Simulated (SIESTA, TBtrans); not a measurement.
# 9 atomic layers of GaSb(001), Sb-terminated, between W(100) leads (relaxed at zero bias, lead layers held): electron transport, part 3 of 3

Aim: how much does the transmission of 9 atomic layers of GaSb(001), Sb-terminated, between W(100) leads (relaxed at zero bias, lead layers held) hang on the level of theory, and what does each level cost? The current runs along the third cell vector; the first and last atoms are layers of the leads.

SIESTA 5.4.2 and TBtrans 5.4.2; PBE, numerical atomic orbitals (DZP), PseudoDojo norm-conserving files converted to PSML; other levels are named step by step (the session's first sound run).

So far, transmission at the Fermi level: step 5 (transmission at zero bias, case PBE, DZP, periodic) 0.168. Also open channels of the lead: step 5 2.57.

## Step 6: Self-consistent junction, 0 V, case basis SZP

This step: PBE, numerical atomic orbitals (SZP), PseudoDojo norm-conserving files converted to PSML; periodic run of the junction (SIESTA 5.4.2).

Changed here: basis SZP. A smaller basis is cheaper as a rule and a larger one more complete; the conductance shows what that is worth. The electrode was run again at this level first.

Contents of DEV.fdf:

```
SystemLabel DEV
NumberOfAtoms 35
NumberOfSpecies 3
%block ChemicalSpeciesLabel
  1 74 W
  2 51 Sb
  3 31 Ga
%endblock ChemicalSpeciesLabel
LatticeConstant 1.0 Ang
%block LatticeVectors
  4.497199 0.000000 0.000000
  0.000000 4.497199 0.000000
  0.000000 0.000000 35.506821
%endblock LatticeVectors
AtomicCoordinatesFormat Ang
%block AtomicCoordinatesAndAtomicSpecies
  0.000000 0.000000 0.795000 1
  2.248600 2.248600 0.795000 1
  2.248600 0.000000 2.385000 1
  0.000000 2.248600 2.385000 1
  0.000000 0.000000 3.975000 1
  2.248600 2.248600 3.975000 1
  2.248600 0.000000 5.565000 1
  0.000000 2.248600 5.565000 1
  0.000000 0.000000 7.150334 1
  2.248600 2.248600 7.206367 1
  2.248600 -0.000000 8.696784 1
  -0.000000 2.248600 8.678786 1
  0.000001 0.000001 10.447663 2
  2.248600 0.000000 12.310784 3
  2.248600 2.248600 13.861249 2
  0.000000 2.248600 15.431825 3
  0.000000 0.000001 16.958308 2
  2.248600 -0.000000 18.484394 3
  2.248600 2.248600 20.054765 2
  -0.000000 2.248599 21.603710 3
  0.000014 0.000003 23.460903 2
  2.248608 0.000018 25.238483 1
  0.000014 2.248607 25.220577 1
  0.000042 -0.000018 26.769082 1
  2.248595 2.248615 26.710293 1
  2.248591 -0.000002 28.361157 1
  0.000017 2.248611 28.363166 1
  0.000000 0.000000 29.941821 1
  2.248600 2.248600 29.941821 1
  2.248600 0.000000 31.531821 1
  0.000000 2.248600 31.531821 1
  0.000000 0.000000 33.121821 1
  2.248600 2.248600 33.121821 1
  2.248600 0.000000 34.711821 1
  0.000000 2.248600 34.711821 1
%endblock AtomicCoordinatesAndAtomicSpecies
XC.Functional GGA
XC.Authors PBE
PAO.BasisSize SZP
PAO.EnergyShift 0.01 Ry
PAO.SplitNorm 0.15
Mesh.Cutoff 300 Ry
ElectronicTemperature 300 K
Spin non-polarized
MaxSCFIterations 200
SCF.MustConverge true
SCF.DM.Tolerance 0.0001
SCF.H.Tolerance 0.001 eV
SCF.Mixer.Method Pulay
SCF.Mixer.Weight 0.05
SCF.Mixer.History 10
WriteMullikenPop 1
%block kgrid.MonkhorstPack
  6 0 0 0.0
  0 6 0 0.0
  0 0 2 0.0
%endblock kgrid.MonkhorstPack
%block TS.Elecs
  Left
  Right
%endblock TS.Elecs
%block TS.Elec.Left
  HS ELEC.TSHS
  DM-init bulk
  chemical-potential Left
  semi-inf-direction -A3
  electrode-position 1
  bulk true
  Eta 0.0001 eV
  Out-of-core true
  tbt.Out-of-core false
%endblock TS.Elec.Left
%block TS.Elec.Right
  HS ELEC.TSHS
  DM-init bulk
  chemical-potential Right
  semi-inf-direction +A3
  electrode-position end -1
  bulk true
  Eta 0.0001 eV
  Out-of-core true
  tbt.Out-of-core false
%endblock TS.Elec.Right
%block TS.ChemPots
  Left
  Right
%endblock TS.ChemPots
%block TS.ChemPot.Left
  mu V/2
  contour.eq
    begin
      C-Left
      T-Left
    end
%endblock TS.ChemPot.Left
%block TS.Contour.C-Left
  part circle
  from -100.0 eV + V/2 to -10 kT + V/2
  points 40
  method g-legendre
%endblock TS.Contour.C-Left
%block TS.Contour.T-Left
  part tail
  from prev to inf
  points 10
  method g-fermi
%endblock TS.Contour.T-Left
%block TS.ChemPot.Right
  mu -V/2
  contour.eq
    begin
      C-Right
      T-Right
    end
%endblock TS.ChemPot.Right
%block TS.Contour.C-Right
  part circle
  from -100.0 eV - V/2 to -10 kT - V/2
  points 40
  method g-legendre
%endblock TS.Contour.C-Right
%block TS.Contour.T-Right
  part tail
  from prev to inf
  points 10
  method g-fermi
%endblock TS.Contour.T-Right
TS.Elecs.Neglect.Principal true
TS.Contours.Eq.Pole 2.5 eV
%block TS.Contours.nEq
  neq
%endblock TS.Contours.nEq
%block TS.Contour.nEq.neq
  part line
  from -|V|/2 - 5 kT to |V|/2 + 5 kT
  delta 0.02 eV
  method mid-rule
%endblock TS.Contour.nEq.neq
Diag.ParallelOverK true
SaveElectrostaticPotential true
DM.UseSaveDM true
SolutionMethod diagon
TS.HS.Save true
```

Launch:

```
$ OMP_NUM_THREADS=1 mpirun -n 4 siesta DEV.fdf > szp.scf0.out
```

The program printed:

```text
[...]
initatomlists: Number of atoms, orbitals, and projectors:     35   464   994
siesta: k-grid: Number of k-points = 46
Attempting to read DM from file... Failed...
InitMesh: MESH = 48 x 48 x 384 = 884736
[...]
iscf     Eharris(eV)        E_KS(eV)     FreeEng(eV)     dDmax    Ef(eV) dHmax(eV)
[...]
scf:   23   -74322.616476   -74322.616477   -74322.662515  0.000075 -3.285430  0.002883
   scf:   24   -74322.616480   -74322.616479   -74322.662519  0.000114 -3.285316  0.001625
   scf:   25   -74322.616481   -74322.616480   -74322.662520  0.000050 -3.285260  0.001033
   scf:   26   -74322.616483   -74322.616481   -74322.662520  0.000023 -3.285238  0.000908
[...]
SCF Convergence by DM+H criterion
max |DM_out - DM_in|         :     0.0000226211
max |H_out - H_in|      (eV) :     0.0009076706
SCF cycle converged after 26 iterations
siesta:         Total =  -74322.616481
siesta:         Fermi =      -3.285238
Job completed
```

Elapsed: 3 min, on 4 MPI ranks of Arm Neoverse V1, shared host; peak memory 1.4 GiB.

Numbers from this step:

```yaml
free_energy: -74322.6625 eV
fermi_energy: -3.285 eV
orbitals: 464
lead_step: 0.05455 eV
```

Counted from each run's Fermi level, the end layer's on-site energies lie 0.055 eV from those of the bulk electrode, a step that scatters a little. The largest force on an atom between the electrode layers is 0.43 eV/Å.

## Step 7: Transmission at zero bias, case basis SZP

This step: PBE, numerical atomic orbitals (SZP), PseudoDojo norm-conserving files converted to PSML; Hamiltonian of the periodic cell between leads' self-energies (TBtrans 5.4.2).

Contents of TBT.fdf:

```
TS.Voltage 0 eV
TBT.HS DEV.TSHS
%block TBT.k
  12 0 0 0.0
  0 12 0 0.0
  0 0 1 0.0
%endblock TBT.k
%block TBT.Contour.line
  from -1.02 eV to 1.02 eV
  delta 0.04 eV
  method mid-rule
%endblock TBT.Contour.line
TBT.T.Bulk true
TBT.DOS.Gf true
TBT.T.Eig 0
TBT.Elecs.Eta 0.0001 eV
%include DEV.fdf
```

Launch:

```
$ OMP_NUM_THREADS=1 mpirun -n 4 tbtrans TBT.fdf > szp.tbt0.out
```

The program printed:

```text
[set-up: chosen lines alone; mixer, timer, moment and ruler lines and repeats of a warning are left out throughout]
                           *  WELCOME TO TBtrans  *
reinit: Reading from file TBT.fdf
reinit: System Label: DEV
tbt: Number of transport k-points = 74
tbt: Electronic temperature (reference)             =  300.0000 K
tbt: No applied bias
tbt:           >> Electrodes <<
tbt: >> Left
tbt:   Chemical shift                               =    0.000000 eV
tbt:   Electronic temperature                       =  300.000000 K
[...]
tbt:   Electronic temperature                       =  300.000000 K
tbt:   Electrode self-energy imaginary Eta          =  0.1000E-03 eV
ts:              >> TBtrans contour <<
 Left principal cell is perfect!
 Right principal cell is perfect!
Region (19): [A]-device
  [ 9 -- 27 ]
  [ 1 -- 8 ]
  [ 9 -- 14 ]
  [ 28 -- 35 ]
  [ 21 -- 27 ]
Region (4): [TRI] device region
tbt: [memory] sum of electrode and sparse: 11.789 MB
tbt: Estimated file size of DEV.TBT.nc: 6.732 MB
[...]
Currents (ensure entire Fermi function window):
Left -> Right, V [V] / I [A]:  0.00000     V /  0.00000     A
Left -> Right, V [V] / P [W]:  0.00000     V /  0.00000     W
```

Run time: 2.1 min. Hardware: 4 MPI ranks; peak memory 0.23 GiB.

This step gave:

```yaml
transmission_at_the_fermi_level: 0.1724
open_channels_of_the_lead: 2.595
conductance: 0.1803 G₀
conductance_per_area: 6.91e13 S/m²
```

One spin. Table of transmission by energy, zero at the Fermi level:

```csv
energy (eV),transmission
-1.000,0.0991
-0.840,0.0611
-0.720,0.0479
-0.680,0.0250
-0.520,0.112
-0.480,0.169
-0.400,0.0855
-0.240,0.157
-0.120,0.244
-0.080,0.234
0.000,0.172
0.080,0.157
0.240,0.113
0.360,0.174
0.400,0.154
0.520,0.149
0.680,0.241
0.840,0.275
1.000,0.304
```

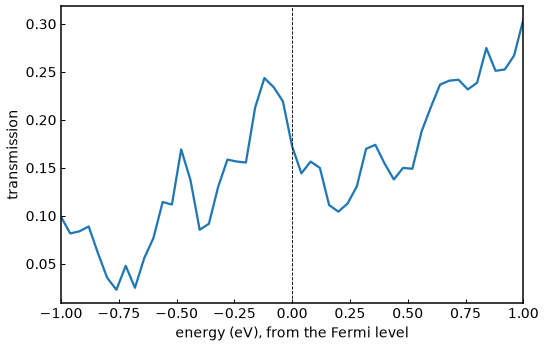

Transmission against energy.

The conductance is 0.180 G0, 4.8 % over that of the case PBE, DZP, periodic. Per area that is a resistance of 0.0145 Ω µm², or 13.4 fΩ m² once the contact resistance of the lead's 2.459 channels (thermal mean) is taken off.

## Step 8: The ladder of levels

This step: transmission of one junction over levels of basis, functional and code, with cost (SIESTA post-processed).

The levels are set side by side. They share one geometry, unless a row names other leads, so they differ by the settings that each row names.

Times from shared hosts. Ladder, by row:

```csv
level,program,"T at E_F, sum over listed spins",conductance (G0),r.m.s. of T(E) from the first row,"core-minutes, all zero-bias steps"
"PBE, DZP, periodic",TBtrans,0.1682,0.172,0,64.22
basis SZP,TBtrans,0.1724,0.1803,0.02858,21.69
```

1e-10 stands for smaller values and for energies where a level's lead has no channel. Transmission against energy, zero at the Fermi level:

```csv
energy (eV),"PBE, DZP, periodic",basis SZP
-1.000,0.110,0.0991
-0.880,0.0964,0.0889
-0.760,0.0363,0.0230
-0.640,0.0409,0.0558
-0.520,0.115,0.112
-0.480,0.178,0.169
-0.400,0.110,0.0855
-0.280,0.179,0.159
-0.160,0.217,0.213
-0.120,0.251,0.244
-0.040,0.195,0.219
0.000,0.168,0.172
0.040,0.142,0.144
0.160,0.133,0.111
0.280,0.181,0.131
0.400,0.182,0.154
0.520,0.198,0.149
0.640,0.233,0.237
0.760,0.245,0.232
0.880,0.285,0.251
1.000,0.356,0.304
```

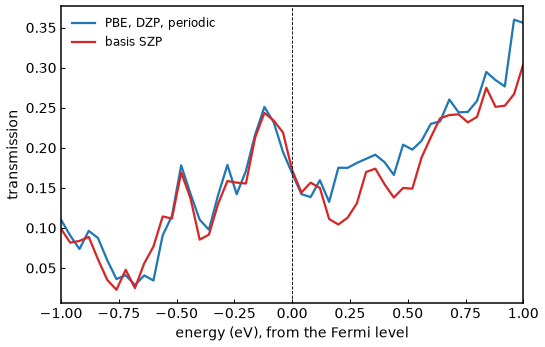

Transmission against energy.

## Step 9: Results

```yaml
conductance_pbe_dzp_periodic: 0.172 G₀
conductance_basis_szp: 0.180 G₀
largest_force_component_left_on_a_free_atom_in_the_relaxation_shown_at_its_settings: 0.0956 eV/Å
```

**Reading.** The conductance is 0.172 G0 by PBE, DZP, periodic and spans 0.172 (PBE, DZP, periodic) to 0.180 G0 (basis SZP) over the 2 levels of the ladder counted here; side tests aren't counted. So the choice hardly matters here. In the case PBE, DZP, periodic the junction passes 6.9 % of what the lead's channels allow. Among rungs that give a conductance the cost spans 22 to 64 core-minutes on shared hosts, where costs within about 30 % count as alike and the number of cycles enters too; among the ladder's rungs the cheapest within 10 % of the conductance by PBE, DZP, periodic is basis SZP, a match at the Fermi level that need not hold over the whole curve. In the case basis SZP T(E) doesn't run one way near the Fermi level; it lies from 0.14 to 0.23 within 0.08 eV. The transverse mesh and the energy step were not refined, so the conductance is not shown to be converged. The join to the bulk electrodes is poor in 1 of the transmission runs shown, as the density of states beside them shows, so differences of a few per cent between cases aren't significant. The barrier is strained to the lead's lattice, with one termination and registry; semilocal functionals give it too small a gap. Spin-orbit coupling is left out. Of the session's 8 records, 1 is not shown: repeated electrode runs and relaxations, cycles of the same form as earlier ones, some side tests of settings, or summaries that rest on unsound runs.

[Logs are printed without paths, hosts, clocks, repeated set-up lines and the standing remarks that a program may print on its own settings, such as how far it seeks lower states.]

[Hosts, paths, dates, database ids (printed as entryN), source tags and the programs' standing remarks are cut or masked in the printed files.]

[The hand estimate by Mott's formula is printed only where it lies within 25 % of the full integral.]
